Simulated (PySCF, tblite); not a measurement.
# BH₂F− (doublet): changes of charge

What do calculations give for the changes of charge of BH₂F− (doublet) (`[BH2-]F`)?

Programs: tblite 0.8.0 and PySCF 2.14.0, with routines of our own; each step states its level. All values are computed. Atoms count from 0.

## 1. The system as given

4 atoms, charge -1, multiplicity 2; geometry from: start built from the parent or by distance geometry.

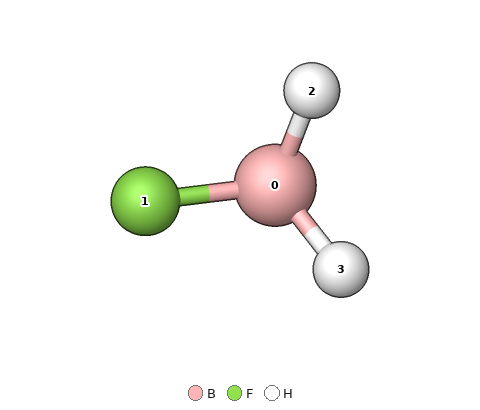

The starting geometry (boron pink, fluorine green, hydrogen white).

## 2. Optimising the geometry with GFN2-xTB

The job: settings as JSON, then the geometry in Å.

```
{"job": {"kind": "relax", "xc": "GFN2-xTB", "basis": "xTB"}, "charge": -1, "multiplicity": 2}
B     -0.056900    -0.013300     0.306500
F      1.296700    -0.143900    -0.111600
H     -0.457000     1.027400    -0.104900
H     -0.762300    -0.860600    -0.135600
```

The run is started by

```bash
$ OMP_NUM_THREADS=1 python redox_run.py task.json out
```

The driver reads the jobs from task.json and runs them one after another.

Log:

```text
step      E/eV     max force
  0    -193.58153    1.606
  1    -193.66480    0.890
  2    -193.71063    0.370
  3    -193.71713    0.289
  4    -193.72246    0.280
  5    -193.72658    0.171
  6    -193.72837    0.086
  7    -193.72871    0.038
  8    -193.72877    0.033
  9    -193.72882    0.022
 10    -193.72884    0.014
 11    -193.72886    0.012
 12    -193.72886    0.008
```

Relaxation path:

```tsv
step	energy from step 0 (eV)	largest force (eV/Å)
0	0.0000	1.6061
1	-0.0833	0.8898
2	-0.1291	0.3702
3	-0.1356	0.2885
4	-0.1409	0.2801
5	-0.1451	0.1714
6	-0.1468	0.0859
7	-0.1472	0.0385
8	-0.1472	0.0333
9	-0.1473	0.0223
10	-0.1473	0.0145
11	-0.1473	0.0121
12	-0.1473	0.0081
```

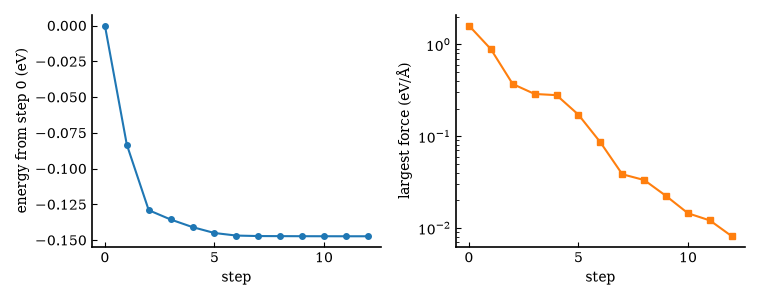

Energy and largest force along the relaxation.

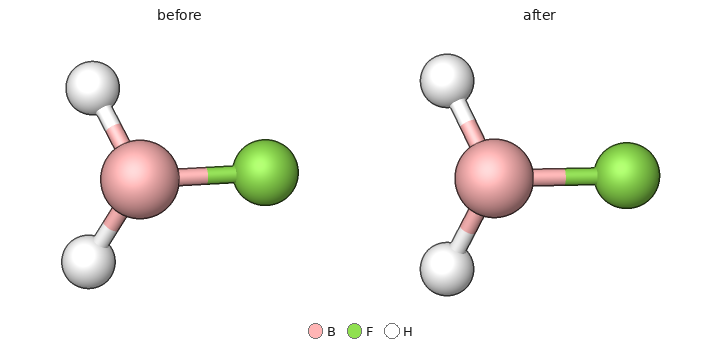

The geometry before (left) and after (right).

Close pairs (by a distance rule), those that changed most:

```tsv
bond	before (Å)	after (Å)	change (Å)
B0–F1	1.423	1.499	+0.077
B0–H3	1.188	1.241	+0.054
B0–H2	1.188	1.241	+0.053
```

The end geometry stands in the next job.

## 3. Harmonic vibrations with GFN2-xTB

The job: settings as JSON, then the geometry in Å.

```
{"job": {"kind": "ir", "xc": "GFN2-xTB", "basis": "xTB"}, "charge": -1, "multiplicity": 2}
B     -0.085983     0.008322     0.308289
F      1.338630    -0.178368    -0.120001
H     -0.475183     1.115668    -0.096017
H     -0.756995    -0.936076    -0.137979
```

Log:

```text
mode    cm-1     km/mol
  1     667.9     97.17
  2     889.0    180.81
  3     901.9     79.76
  4    1133.1    271.60
  5    1869.2   1026.41
  6    2017.3    280.34
ZPE 44.731  H(298)-E 55.328  G(298)-E -15.754 kJ/mol  S 238.41 J/(mol K)
```

Which atoms move in the most intense modes:

```tsv
cm⁻¹	km/mol	atoms
668	97.2	B0 49 %, F1 39 %
889	180.8	H3 34 %, H2 33 %, B0 30 %
902	79.8	H2 42 %, H3 41 %, B0 13 %
1133	271.6	H2 46 %, H3 46 %
1869	1026.4	H3 45 %, H2 45 %, B0 11 %
2017	280.3	H2 49 %, H3 48 %
```

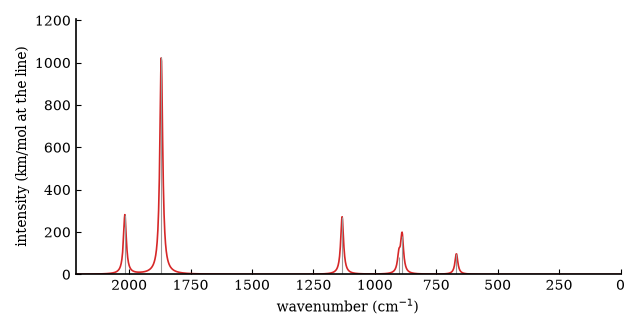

The infrared spectrum from these modes, unscaled. Lines are broadened to a width of 14 cm⁻¹ (Lorentzian).

## 4. Geometry optimisation at PBE0-D3(BJ)/ma-def2-SVP

The job: settings as JSON, then the geometry in Å.

```
{"job": {"xc": "PBE0", "basis": "ma-def2-SVP", "d3": "d3bj", "grid": 1, "kind": "geom"}, "charge": -1, "multiplicity": 2}
B     -0.085983     0.008322     0.308289
F      1.338630    -0.178368    -0.120001
H     -0.475183     1.115668    -0.096017
H     -0.756995    -0.936076    -0.137979
```

Log:

```text
step   0  E = -125.67117133  max force = 0.027836
step   1  E = -125.67748938  max force = 0.008293
step   2  E = -125.67781538  max force = 0.002376
step   3  E = -125.67789165  max force = 0.000839
step   4  E = -125.67790102  max force = 0.000583
step   5  E = -125.67791213  max force = 0.000405
step   6  E = -125.67792011  max force = 0.001302
step   7  E = -125.67792873  max force = 0.001800
step   8  E = -125.67794069  max force = 0.001175
step   9  E = -125.67794656  max force = 0.000108
optimisation converged
```

Wall time 6.2 s (1 thread of Intel Xeon at 2.80GHz, shared host).

Step by step:

```tsv
step	energy from step 0 (eV)	largest force component (eV/Å)
0	0.0000	1.4314
1	-0.1719	0.4264
2	-0.1808	0.1222
3	-0.1829	0.0431
4	-0.1831	0.0300
5	-0.1834	0.0208
6	-0.1836	0.0670
7	-0.1839	0.0926
8	-0.1842	0.0604
9	-0.1844	0.0056
```

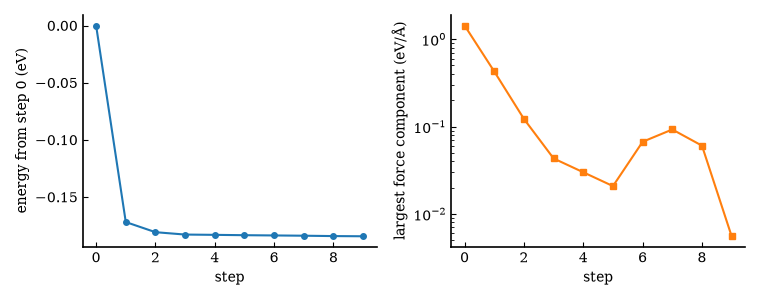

Energy and force, step by step.

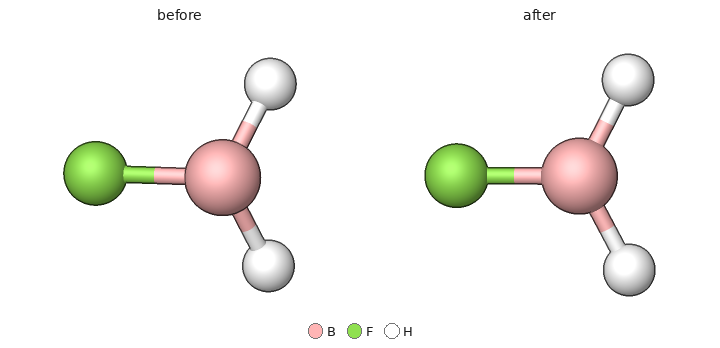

The geometry before (left) and after (right).

Close pairs (by a distance rule), those that changed most:

```tsv
bond	before (Å)	after (Å)	change (Å)
B0–F1	1.499	1.401	-0.098
B0–H3	1.241	1.224	-0.018
B0–H2	1.241	1.224	-0.018
```

The end geometry stands in the next job.

```tsv
at the end point	value
point group (found at 0.08 Å tolerance)	Cs
rotational constants (GHz, main isotopes)	210.1, 28.692, 25.354
⟨S²⟩	0.752
```

## 5. Harmonic vibrations (BH₂F− (doublet)): PBE0-D3(BJ)/ma-def2-SVP

The job: settings as JSON, then the geometry in Å.

```
{"job": {"xc": "PBE0", "basis": "ma-def2-SVP", "d3": "d3bj", "grid": 2, "kind": "hessian"}, "charge": -1, "multiplicity": 2}
B     -0.062113     0.008725     0.083327
F      1.319138    -0.155460    -0.087954
H     -0.488754     1.152566     0.000316
H     -0.748223    -0.996557    -0.042246
```

Log:

```text
coarse grid: 3416 points
cycle   1  E = -125.5988949699  dE = -7.339e-02  |g| = 3.263e-01  |ddm| = 1.324e+00
cycle   2  E = -125.5554693575  dE =  4.343e-02  |g| = 5.233e-01  |ddm| = 1.074e+00
cycle   3  E = -125.6614966851  dE = -1.060e-01  |g| = 4.009e-02  |ddm| = 4.837e-01
cycle   4  E = -125.6624380585  dE = -9.414e-04  |g| = 1.848e-02  |ddm| = 7.377e-02
cycle   5  E = -125.6626874151  dE = -2.494e-04  |g| = 4.968e-03  |ddm| = 4.760e-02
cycle   6  E = -125.6627134533  dE = -2.604e-05  |g| = 1.861e-03  |ddm| = 1.478e-02
cycle   7  E = -125.6627195735  dE = -6.120e-06  |g| = 3.901e-04  |ddm| = 1.153e-02
final grid: 33560 points
cycle   8  E = -125.6778896743  dE = -1.710e-05  |g| = 1.126e-03  |ddm| = 1.247e-02
cycle   9  E = -125.6778901058  dE = -4.315e-07  |g| = 1.313e-03  |ddm| = 4.702e-03
cycle  10  E = -125.6778907523  dE = -6.465e-07  |g| = 2.216e-04  |ddm| = 1.383e-03
cycle  11  E = -125.6778908248  dE = -7.251e-08  |g| = 8.347e-05  |ddm| = 1.424e-03
cycle  12  E = -125.6778908545  dE = -2.967e-08  |g| = 5.091e-05  |ddm| = 1.167e-03
cycle  13  E = -125.6778908643  dE = -9.805e-09  |g| = 1.224e-05  |ddm| = 7.631e-04
cycle  14  E = -125.6778908667  dE = -2.420e-09  |g| = 4.298e-06  |ddm| = 5.542e-04
cycle  15  E = -125.6778908669  dE = -1.783e-10  |g| = 1.511e-06  |ddm| = 1.596e-04
cycle  16  E = -125.6778908669  dE = -1.327e-11  |g| = 3.758e-07  |ddm| = 4.468e-05
converged SCF energy = -125.6778908669

mode    cm-1
  1     246.8
  2     934.3
  3     954.9
  4    1179.0
  5    2455.6
  6    2545.6
ZPE 49.742  H(298)-E 61.234  G(298)-E -11.191 kJ/mol  S 242.92 J/(mol K)
```

It took 11 s on 1 thread of Intel Xeon at 2.80GHz, shared host; peak memory 0.58 GiB.

Zero-point energy 49.74 kJ/mol (xTB gave 44.73).

## 6. Single point (BH2F− (doublet)): wB97X-D3(BJ)/ma-def2-TZVP

Geometry: PBE0-D3(BJ)/ma-def2-SVP.

The job: settings as JSON, then the geometry in Å.

```
{"job": {"kind": "sp", "xc": "wB97X", "basis": "ma-def2-TZVP", "d3": "d3bj", "grid": 2}, "charge": -1, "multiplicity": 2}
B     -0.062113     0.008725     0.083327
F      1.319138    -0.155460    -0.087954
H     -0.488754     1.152566     0.000316
H     -0.748223    -0.996557    -0.042246
```

Log:

```text
coarse grid: 3416 points
cycle   1  E = -125.9210148336  dE = -9.004e-02  |g| = 3.766e-01  |ddm| = 9.504e-01
cycle   2  E = -125.9266449028  dE = -5.630e-03  |g| = 4.617e-01  |ddm| = 4.968e-01
cycle   3  E = -125.9845403346  dE = -5.790e-02  |g| = 3.128e-02  |ddm| = 1.709e-01
cycle   4  E = -125.9858920176  dE = -1.352e-03  |g| = 1.208e-02  |ddm| = 7.803e-02
cycle   5  E = -125.9865082058  dE = -6.162e-04  |g| = 9.181e-03  |ddm| = 6.873e-02
cycle   6  E = -125.9868900206  dE = -3.818e-04  |g| = 5.904e-03  |ddm| = 6.224e-02
cycle   7  E = -125.9872901140  dE = -4.001e-04  |g| = 2.831e-03  |ddm| = 1.267e-01
cycle   8  E = -125.9873852251  dE = -9.511e-05  |g| = 1.095e-03  |ddm| = 9.297e-02
cycle   9  E = -125.9874097098  dE = -2.448e-05  |g| = 7.304e-04  |ddm| = 5.877e-02
cycle  10  E = -125.9874254931  dE = -1.578e-05  |g| = 5.229e-04  |ddm| = 5.007e-02
cycle  11  E = -125.9874380329  dE = -1.254e-05  |g| = 2.688e-04  |ddm| = 6.639e-02
cycle  12  E = -125.9874401626  dE = -2.130e-06  |g| = 4.707e-05  |ddm| = 3.476e-02
final grid: 33560 points
cycle  13  E = -125.9863512091  dE = -3.192e-05  |g| = 5.232e-03  |ddm| = 1.018e-02
cycle  14  E = -125.9863499435  dE =  1.266e-06  |g| = 5.738e-03  |ddm| = 4.659e-03
cycle  15  E = -125.9863583259  dE = -8.382e-06  |g| = 2.266e-04  |ddm| = 1.995e-03
cycle  16  E = -125.9863583585  dE = -3.261e-08  |g| = 8.515e-05  |ddm| = 3.761e-04
cycle  17  E = -125.9863583657  dE = -7.152e-09  |g| = 1.878e-05  |ddm| = 2.430e-04
converged SCF energy = -125.9863583657
```

Wall time 2 s (1 thread of Intel Xeon at 2.80GHz, shared host).

Orbitals, density, ELF and potential are computed afterwards from the orbital file.

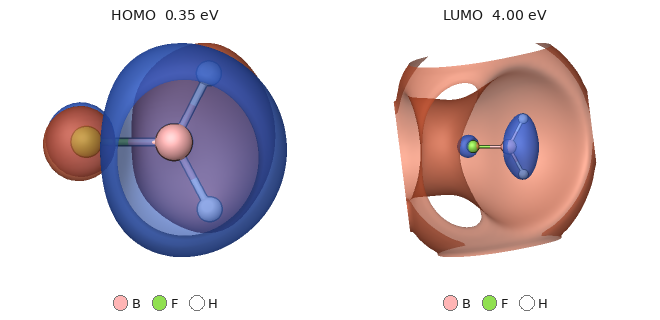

Frontier orbitals at wB97X/ma-def2-TZVP (alpha spin); each surface holds 70 % of the orbital's density, blue and red mark the sign. The HOMO is diffuse and is cut off by the edge of the grid. The LUMO is diffuse and is cut off by the edge of the grid.

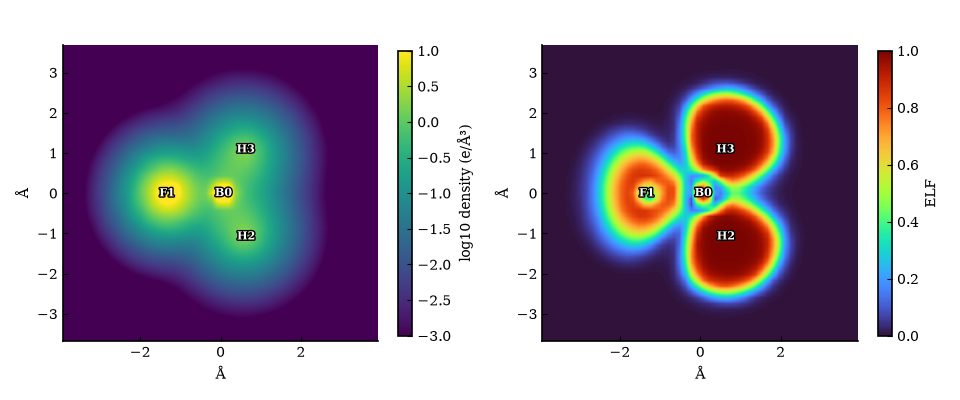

Density (left) and ELF (right) in a plane through or near 4 of the atoms.

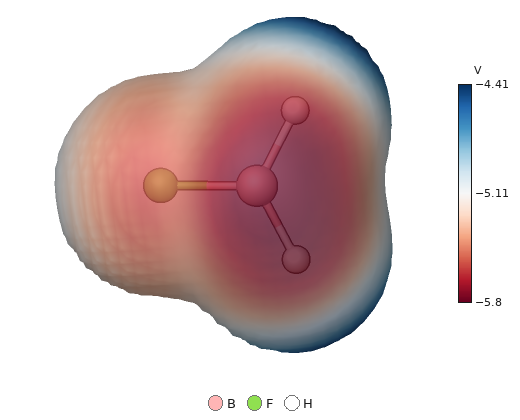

The potential that a unit positive charge feels on the 0.002 e/bohr³ surface, from -5.80 V near B0 to -4.41 V near H3.

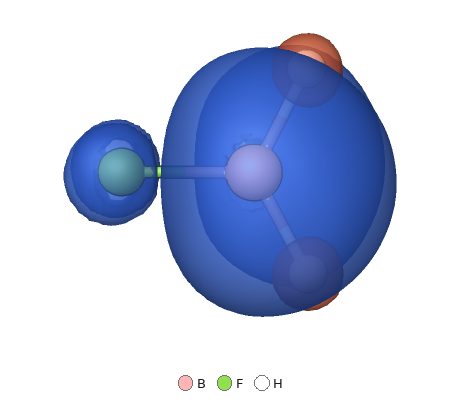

Spin density at ±0.01 e/Å³ (alpha excess blue, beta excess red).

## 7. Single point (BH₂F): wB97X-D3(BJ)/ma-def2-TZVP

Geometry: PBE0-D3(BJ)/ma-def2-SVP, that of another charge or spin state.

The job: settings as JSON, then the geometry in Å.

```
{"job": {"kind": "sp", "xc": "wB97X", "basis": "ma-def2-TZVP", "d3": "d3bj", "grid": 2}, "charge": 0, "multiplicity": 1}
B     -0.062113     0.008725     0.083327
F      1.319138    -0.155460    -0.087954
H     -0.488754     1.152566     0.000316
H     -0.748223    -0.996557    -0.042246
```

Log:

```text
coarse grid: 3416 points
cycle   1  E = -125.9482818117  dE = -1.173e-01  |g| = 5.134e-01  |ddm| = 1.156e+00
cycle   2  E = -125.9401021839  dE =  8.180e-03  |g| = 6.556e-01  |ddm| = 5.172e-01
cycle   3  E = -125.9998899812  dE = -5.979e-02  |g| = 2.915e-02  |ddm| = 2.269e-01
cycle   4  E = -126.0001905630  dE = -3.006e-04  |g| = 9.028e-03  |ddm| = 3.272e-02
cycle   5  E = -126.0002232000  dE = -3.264e-05  |g| = 1.421e-03  |ddm| = 1.249e-02
cycle   6  E = -126.0002240435  dE = -8.435e-07  |g| = 1.756e-04  |ddm| = 1.981e-03
final grid: 33560 points
cycle   7  E = -125.9991555847  dE = -3.135e-05  |g| = 7.519e-03  |ddm| = 1.371e-02
cycle   8  E = -125.9991536879  dE =  1.897e-06  |g| = 8.471e-03  |ddm| = 5.394e-03
cycle   9  E = -125.9991628670  dE = -9.179e-06  |g| = 3.009e-04  |ddm| = 2.782e-03
cycle  10  E = -125.9991628960  dE = -2.904e-08  |g| = 9.700e-05  |ddm| = 2.758e-04
cycle  11  E = -125.9991629000  dE = -3.948e-09  |g| = 1.791e-05  |ddm| = 9.759e-05
converged SCF energy = -125.9991629000
```

It took 0.69 s on 1 thread of Intel Xeon at 2.80GHz, shared host.

## 8. Geometry optimisation with GFN2-xTB

This step treats BH₂F, `BF`.

The job: settings as JSON, then the geometry in Å.

```
{"job": {"kind": "relax", "xc": "GFN2-xTB", "basis": "xTB"}, "charge": 0, "multiplicity": 1}
B     -0.045900     0.002600     0.078000
F      1.308400    -0.146800    -0.111000
H     -0.471300     1.145000     0.003500
H     -0.750700    -0.981900    -0.062800
```

Log:

```text
step      E/eV     max force
  0    -190.94594    2.454
  1    -191.07212    1.000
  2    -191.13151    1.121
  3    -191.14872    0.383
  4    -191.15333    0.262
  5    -191.15735    0.232
  6    -191.15842    0.104
  7    -191.15856    0.018
  8    -191.15857    0.009
```

Step by step:

```tsv
step	energy from step 0 (eV)	largest force (eV/Å)
0	0.0000	2.4536
1	-0.1262	1.0002
2	-0.1856	1.1212
3	-0.2028	0.3833
4	-0.2074	0.2616
5	-0.2114	0.2322
6	-0.2125	0.1040
7	-0.2126	0.0181
8	-0.2126	0.0088
```

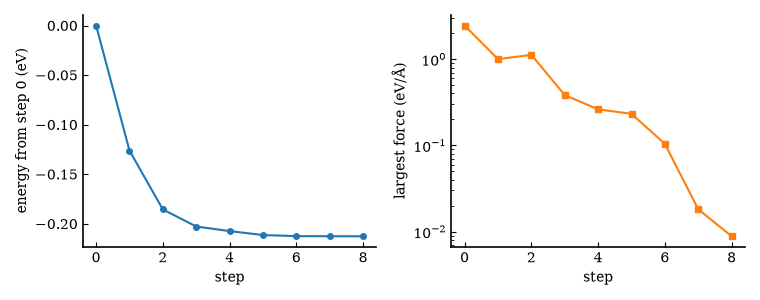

Energy and largest force along the relaxation.

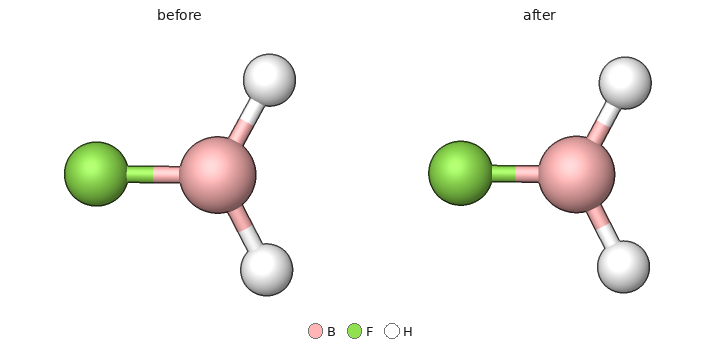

The geometry before (left) and after (right).

Distances of close pairs at the start and the end, largest changes first:

```tsv
bond	before (Å)	after (Å)	change (Å)
B0–F1	1.376	1.305	-0.070
B0–H2	1.221	1.172	-0.050
B0–H3	1.219	1.172	-0.047
```

The final coordinates are the input of the step that follows.

## 9. Harmonic vibrations with GFN2-xTB

The job: settings as JSON, then the geometry in Å.

```
{"job": {"kind": "ir", "xc": "GFN2-xTB", "basis": "xTB"}, "charge": 0, "multiplicity": 1}
B     -0.045704     0.011484    -0.020854
F      1.248297    -0.148733    -0.078478
H     -0.451262     1.109207     0.035990
H     -0.710815    -0.953139    -0.028922
```

Log:

```text
mode    cm-1     km/mol
  1     863.1    168.16
  2     946.7     75.25
  3    1124.3      0.72
  4    1305.0    209.22
  5    2619.6     74.58
  6    2664.6    144.59
ZPE 56.962  H(298)-E 67.248  G(298)-E 0.796 kJ/mol  S 222.88 J/(mol K)
```

Which atoms move in the most intense modes:

```tsv
cm⁻¹	km/mol	atoms
863	168.2	H3 36 %, H2 36 %, B0 26 %
947	75.2	H3 37 %, H2 37 %, B0 20 %
1124	0.7	H2 40 %, H3 40 %, F1 16 %
1305	209.2	B0 59 %, F1 25 %
2620	74.6	H3 50 %, H2 47 %
2665	144.6	H2 45 %, H3 43 %, B0 12 %
```

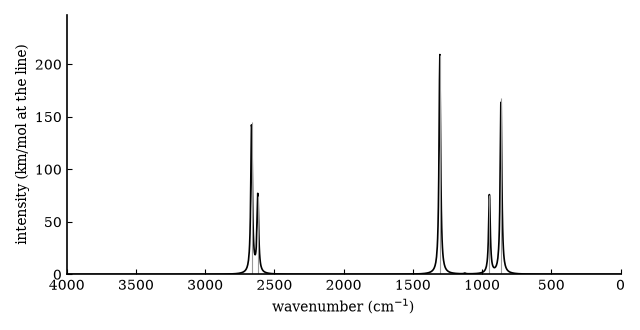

The infrared spectrum from these modes, unscaled. Lines are broadened to a width of 14 cm⁻¹ (Lorentzian).

## 10. Geometry optimisation at PBE0-D3(BJ)/ma-def2-SVP

This step treats BH₂F, `BF`.

The job: settings as JSON, then the geometry in Å.

```
{"job": {"xc": "PBE0", "basis": "ma-def2-SVP", "d3": "d3bj", "grid": 1, "kind": "geom"}, "charge": 0, "multiplicity": 1}
B     -0.045704     0.011484    -0.020854
F      1.248297    -0.148733    -0.078478
H     -0.451262     1.109207     0.035990
H     -0.710815    -0.953139    -0.028922
```

Log:

```text
step   0  E = -125.69267200  max force = 0.017549
step   1  E = -125.69423763  max force = 0.001118
step   2  E = -125.69425731  max force = 0.000373
step   3  E = -125.69423185  max force = 0.001099
step   4  E = -125.69424357  max force = 0.000670
step   5  E = -125.69424161  max force = 0.000514
step   6  E = -125.69424349  max force = 0.000446
optimisation converged
```

It took 2.3 s on 1 thread of Intel Xeon at 2.80GHz, shared host.

The steps of the relaxation:

```tsv
step	energy from step 0 (eV)	largest force component (eV/Å)
0	0.0000	0.9024
1	-0.0426	0.0575
2	-0.0431	0.0192
3	-0.0424	0.0565
4	-0.0428	0.0345
5	-0.0427	0.0264
6	-0.0428	0.0229
```

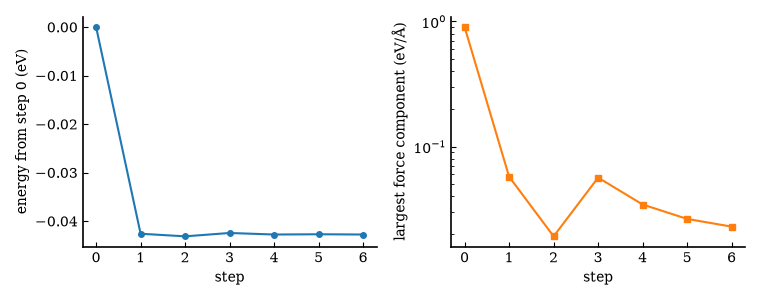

Energy and largest force along the relaxation.

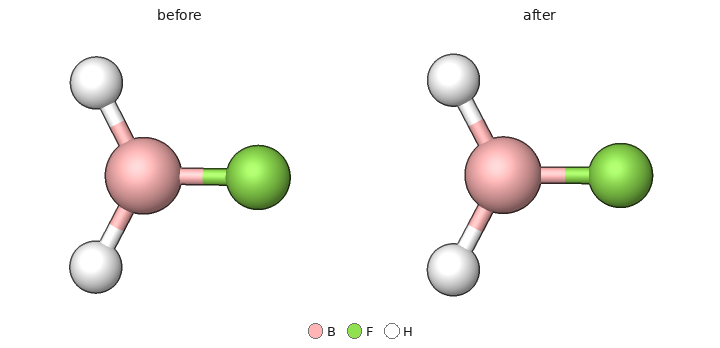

The geometry before (left) and after (right).

Close pairs (by a distance rule), those that changed most:

```tsv
bond	before (Å)	after (Å)	change (Å)
B0–H2	1.172	1.208	+0.037
B0–H3	1.172	1.208	+0.037
B0–F1	1.305	1.321	+0.016
```

The next job starts from the end point, and lists it.

```tsv
at the end point	value
point group (found at 0.08 Å tolerance)	C2v
rotational constants (GHz, main isotopes)	218.8, 31.878, 27.824
dipole moment (D)	0.83
```

(Continued in part 2 of 3.)
